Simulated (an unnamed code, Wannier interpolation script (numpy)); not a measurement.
**honeycomb Sn sheet capped with F on both sides: topological class of the filled bands**

Do the filled bands of honeycomb Sn sheet capped with F on both sides carry a topological index?

Program: the unnamed code. Level of theory: PBE, plane waves, spinors with spin–orbit coupling. Results are calculated unless marked as measured.

**1. Starting point**

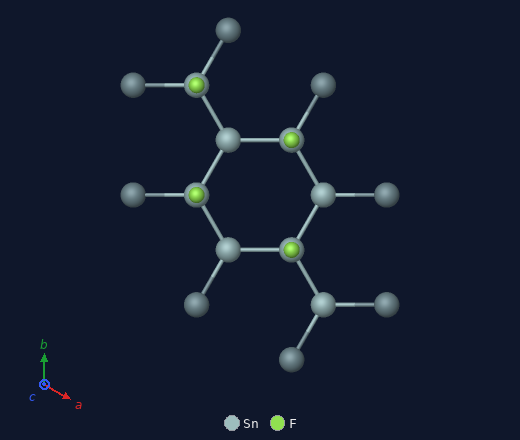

The cell as given, from above (tin teal, fluorine green). 2×2×1 cells are drawn. Some periodic images of atoms are drawn too.

The cell holds 4 atoms: 2 Sn and 2 F. Its edges and angles: a = 5.021 Å, b = 5.021 Å, c = 17.420 Å, α = 90.0°, β = 90.0°, γ = 120.0°. own sheet built from covalent radii, 13 A of vacuum; start for a relaxation. Vacuum lies along c.

 

**2. Coarse relaxation**

The built sheet is only a guess, so atoms and in-plane cell are relaxed first, cheaply: no spin–orbit coupling and a coarse mesh. The height of the cell is held.

input.yaml reads:

```yaml
crystal:
  lattice:
    - [5.020776, 0.0, 0.0]
    - [-2.510388, 4.348119, 0.0]
    - [0.0, 0.0, 17.42]
  atoms:
    - { symbol: Sn, position: [0.33333333, 0.66666667, 0.51435132] }
    - { symbol: Sn, position: [0.66666667, 0.33333333, 0.48564868] }
    - { symbol: F, position: [0.33333333, 0.66666667, 0.62686567] }
    - { symbol: F, position: [0.66666667, 0.33333333, 0.37313433] }
kpoints:
  mp_grid: { grid: [4, 4, 1] }
scf:
  occupations: { method: fermi_dirac, width: 0.05 }
  max_iter: 100
hamiltonian:
  xc: pbe
relax:
  adjacent_minimum: "off"
  f_tol: 0.05
  max_steps: 40
  cell: { fix: [c, alpha, beta] }
```

On the command line:

```console
$ dft run input.yaml --threads 4 --pin off --max-ram 10240MiB --backend cpu --events-out ev --progress --plain --runs-dir out
```

Numbers of over 12 decimals in the logs are rounded to 6 here.

The program printed:

```text
Engine: dft, aarch64-unknown-linux-gnu
Pseudopotentials: kind: paw
Pseudopotential: Sn, paw, valence charge 14, recommended cutoff 420 eV (normal), Sn.paw
Pseudopotential: F, paw, valence charge 7, recommended cutoff 420 eV (normal), F.paw
Functional definition: PBE
  parameter kappa = 0.804
  parameter beta = 0.066725
  exchange = pbe_x(kappa = kappa, mu = beta*pi^2/3)
[...]
cell:  # Å, volume = 385.6396 Å³
    - [5.055935, 0.0, 0]
    - [-2.527967, 4.378568, 0]
    - [0, 0, 17.42]
  atoms:
    - { symbol: Sn, position: [0.333333, 0.666667, 0.514514] }
    - { symbol: Sn, position: [0.666667, 0.333333, 0.485486] }
    - { symbol: F, position: [0.333333, 0.666667, 0.627280] }
    - { symbol: F, position: [0.666667, 0.333333, 0.372720] }
[key lines of the parts left out:]
SCF converged after 6 iterations
Free energy (F): -13664.939563 eV
Fermi energy:    -3.774630 eV
P = ⅓ Tr σ = 0.0206 GPa (0.206 kbar)
```

It took 3.3 s on 4 threads of Arm Neoverse V2, shared host; peak memory 0.56 GiB; 11 s of CPU time.

Step by step:

| step | energy less that of the first step (eV) | largest force component (eV/Å) | pressure (GPa) | volume (Å³) |
| --- | --- | --- | --- | --- |
| 1 | 0.0000 | 0.0956 | 0.16 | 380.29 |
| 2 | 0.0071 | 0.1411 | -0.05 | 384.46 |
| 3 | -0.0010 | 0.0463 | 0.05 | 383.86 |
| 4 | -0.0006 | 0.0157 | 0.01 | 385.64 |
| 5* | -0.0035 | 0.0155 | 0.02 | 385.64 |

Relaxation steps marked * repeat the geometry before them on a plane-wave basis chosen anew for their cell, so energy and pressure can jump there. Relaxation step 2 was tried and not accepted.

The run keeps the 12 symmetry operations that it works with, so distortions that break them were not tested.

```csv
cell as run,before,after,change
a (Å),5.021,5.056,+0.7 %
b (Å),5.021,5.056,+0.7 %
```

The relaxed structure:

```xyz
4
Lattice="5.0559 0.0000 0.0000 -2.5280 4.3786 0.0000 0.0000 0.0000 17.4200" Properties=species:S:1:pos:R:3
Sn    0.0000    2.9190    8.9628
Sn    2.5280    1.4595    8.4572
F     0.0000    2.9190   10.9272
F     2.5280    1.4595    6.4928
```

**3. Relaxation**

A finer mesh and a tighter force limit carry the relaxation on; a new start also renews the basis for the changed cell.

input.yaml reads:

```yaml
crystal:
  lattice:
    - [5.0559345682, 0.0, 0.0]
    - [-2.5279672841, 4.3785677759, 0.0]
    - [0.0, 0.0, 17.42]
  atoms:
    - { symbol: Sn, position: [0.3333333333, 0.6666666667, 0.5145136286] }
    - { symbol: Sn, position: [0.6666666667, 0.3333333333, 0.4854863714] }
    - { symbol: F, position: [0.3333333333, 0.6666666667, 0.6272799937] }
    - { symbol: F, position: [0.6666666667, 0.3333333333, 0.3727200063] }
kpoints:
  mp_grid: { grid: [6, 6, 1] }
scf:
  occupations: { method: fermi_dirac, width: 0.05 }
  max_iter: 100
hamiltonian:
  xc: pbe
relax:
  adjacent_minimum: "off"
  f_tol: 0.01
  max_steps: 60
  cell: { fix: [c, alpha, beta] }
```

The program printed:

```text
[...]
Crystal: 4 atoms, lattice volume = 385.640 Å³
Basis set: ecut = 420 eV, 7613 PW (Γ), exchange–correlation on 72×72×240 points (8 copies of the dense FFT grid, shifted against one another)
Bands: 26, of which v1, the nominal top of the filled ones, is band 21 counted from 1 (20 counted from 0)
Symmetry: 12 space group operations
[...]
k-points: 7 of 36
[...]
--- Relaxed structure (3 steps of the walk, 2 accepted, 1 SCFs on fresh bases) ---
[...]
cell:  # Å, volume = 383.2730 Å³
    - [5.040396, 0, 0]
    - [-2.520198, 4.365111, 0]
    - [0, 0, 17.42]
  atoms:
    - { symbol: Sn, position: [0.333333, 0.666667, 0.514968] }
    - { symbol: Sn, position: [0.666667, 0.333333, 0.485032] }
    - { symbol: F, position: [0.333333, 0.666667, 0.627698] }
    - { symbol: F, position: [0.666667, 0.333333, 0.372302] }
[key lines of the parts left out:]
SCF converged after 6 iterations
Free energy (F): -13664.987903 eV
Fermi energy:    -3.768244 eV
P = ⅓ Tr σ = -0.0204 GPa (-0.204 kbar)
```

Wall time 3.6 s (4 threads); peak memory 0.66 GiB.

The steps of the relaxation:

| step | energy less that of the first step (eV) | largest force component (eV/Å) | pressure (GPa) | volume (Å³) |
| --- | --- | --- | --- | --- |
| 1 | 0.0000 | 0.0195 | -0.04 | 385.64 |
| 2 | 0.0011 | 0.0683 | -0.07 | 383.18 |
| 3 | -0.0019 | 0.0034 | -0.02 | 383.27 |
| 4* | -0.0009 | 0.0034 | -0.02 | 383.27 |

Relaxation steps marked * repeat the geometry before them on a plane-wave basis chosen anew for their cell, so energy and pressure can jump there. Relaxation step 2 was tried and not accepted.

Forces are held to the 12 operations that the run works with; a distortion that breaks them can't arise in this run.

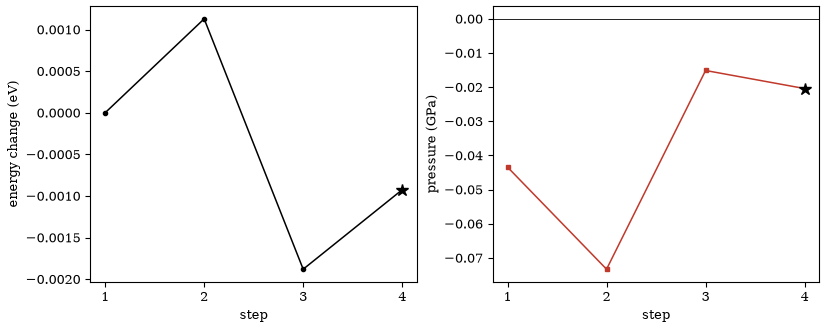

Energy and pressure along the relaxation. Stars mark steps on a basis chosen anew.

| cell as run | before | after | change |
| --- | --- | --- | --- |
| a (Å) | 5.056 | 5.040 | -0.3 % |
| b (Å) | 5.056 | 5.040 | -0.3 % |

**4. The state with spin–orbit coupling, the unnamed code**

Spin–orbit coupling can change the order of the bands, so the run uses two-component states.

input.yaml reads:

```yaml
crystal:
  lattice:
    - [5.0403964984, 0.0, 0.0]
    - [-2.5201982492, 4.3651114128, 0.0]
    - [0.0, 0.0, 17.42]
  atoms:
    - { symbol: Sn, position: [0.3333333333, 0.6666666667, 0.5149680962] }
    - { symbol: Sn, position: [0.6666666667, 0.3333333333, 0.4850319038] }
    - { symbol: F, position: [0.3333333333, 0.6666666667, 0.6276980116] }
    - { symbol: F, position: [0.6666666667, 0.3333333333, 0.3723019884] }
kpoints:
  mp_grid: { grid: [5, 5, 1] }
  band_path:
    path:
      - [0.0, 0.0, 0.0]
      - [0.5, 0.0, 0.0]
      - [0.3333333333, 0.3333333333, 0.0]
      - [0.0, 0.0, 0.0]
    npoints: 15
scf:
  occupations: { method: fermi_dirac, width: 0.05 }
  n_extra_bands: 12
  max_iter: 120
hamiltonian:
  xc: pbe
magnetization:
  noncollinear: true
  spin_orbit: true
output:
  write_bands: true
  eigenvalues: true
checkpoint:
  write: ck
basis:
  ecutwfc: "51.4 Ry"
```

The program printed:

```text
[...]
non-collinear run that drives no moment, with spin-orbit: no starting moment large enough to seed its density (crystal.atoms[].spin), no starting occupations that ask for one, no magnetisation constraint and no magnetic field, so the semilocal B_xc is pinned to zero
Crystal: 4 atoms, lattice volume = 383.273 Å³
Basis set: ecut = 699.332627 eV, 16071 PW (Γ)
[...]
k-point 0: bands = [... 38 lower, -4.6536, -4.6536, -3.9592, -3.9592, -3.5879, -3.5879, -1.8684, -1.8684, ... 8 higher]
  k-point 1: bands = [... 38 lower, -5.8798, -5.8798, -4.1383, -4.1383, -2.6433, -2.6433, -1.5604, -1.5604, ... 8 higher]
  k-point 2: bands = [... 38 lower, -6.5599, -6.5599, -4.5309, -4.5309, -2.5159, -2.5159, -0.8447, -0.8447, ... 8 higher]
  k-point 4: bands = [... 38 lower, -6.6935, -6.6935, -5.1143, -5.1143, -1.1721, -1.1721, -0.3213, -0.3213, ... 8 higher]
[key lines of the parts left out:]
SCF converged after 8 iterations
Magnetization: |M| = 0.0000 μB,  M = (+0.0000, +0.0000, +0.0000) μB
Free energy (F): -13669.291026 eV
Fermi energy:    -3.769525 eV
```

It took 65 s on 4 threads; peak memory 3.3 GiB; 4.3 min of CPU time.

This step gave:

```
Fermi energy                      : -3.770 eV
gap, the smaller of mesh and path : 0.297 eV
```

The run, held to time reversal, converged; its Fermi energy lies at -3.77 eV on this program's zero.

**5. Topological invariants**

The run restarts from the converged density, follows the filled states over planes of the zone, and reads parities where the symmetry of the state allows it.

input.yaml, the sections that differ from step 4:

```yaml
kpoints:
  mp_grid: { grid: [5, 5, 1] }
checkpoint:
  read: ck
output:
  topological_invariants: true
# crystal, scf, hamiltonian, magnetization, basis: as in step 4
```

The program printed:

```text
[...]
Crystal: 4 atoms, lattice volume = 383.273 Å³
Basis set: ecut = 699.332627 eV, 16071 PW (Γ)
Bands: 54, of which v1, the nominal top of the filled ones, is band 42 counted from 1 (41 counted from 0)
Symmetry: 12 space group operations + 12 with time reversal
[...]
k-points: 5 of 25
[...]
--- Topological invariants of the lowest 42 bands, as many as the electrons (of this functional, at the state reached) ---
  two sampled axes: the sheet's index is ν = 1
  bands 42 and 43 are separated throughout the plane, as estimated from the states at the SCF's k-points
  smallest direct gap kept (no minimum is searched for): 0.3653 eV, known to 4.5e-4 eV, at k = (0.0250, 0.9750, 0.0000) in reciprocal vectors
  plane       ν
  k3 = 0      1
[key lines of the parts left out:]
Converged-ψ floor refinement (derivative, response, wavefunction or occupation consumer): ⟨swp⟩=7.2  Hψ=1247  notcnv=0
SCF converged after 2 iterations
Magnetization: |M| = 0.0000 μB,  M = (+0.0000, +0.0000, +0.0000) μB
Free energy (F): -13669.291026 eV
Fermi energy:    -3.769495 eV
```

Wall time 52 s (4 threads); peak memory 2.5 GiB; 2.9 min of CPU time.

Planes of the zone:

```
normal   place  result
    b3  centre   ν = 1
```

Odd-parity filled bands at the time-reversal-invariant points:

```csv
k,odd bands
"(0.0, 0.0, 0.0)",20
"(0.0, 0.5, 0.0)",22
"(0.5, 0.0, 0.0)",22
"(0.5, 0.5, 0.0)",22
```

The Z₂ index is 1: the filled bands are those of a quantum spin Hall system, with protected edge states across the direct gap.

**6. Results**

```json
{
  "direct gap between filled and empty bands": "open",
  "Z₂ index of the sheet": "1"
}
```

The Z₂ index is 1: the filled bands are those of a quantum spin Hall system, with protected edge states across the direct gap. Semilocal functionals can invert narrow gaps falsely.

[Logs and program files are shortened in this print: banners, set-up blocks, solver, clock and traceback lines can be left out without a mark of their own.]

[Logs are printed without paths, hosts, clocks, repeated set-up lines and the standing remarks that a program may print on its own settings, such as how far it seeks lower states.]

[Hosts, paths, dates, database ids (printed as entryN), source tags and the programs' standing remarks are cut or masked in the printed files.]

[Where a cell is said to come from a database of computed structures, the database is the Materials Project.]

[Lattice constants of own cells that a recipe calls measured were typed without a cited source.]
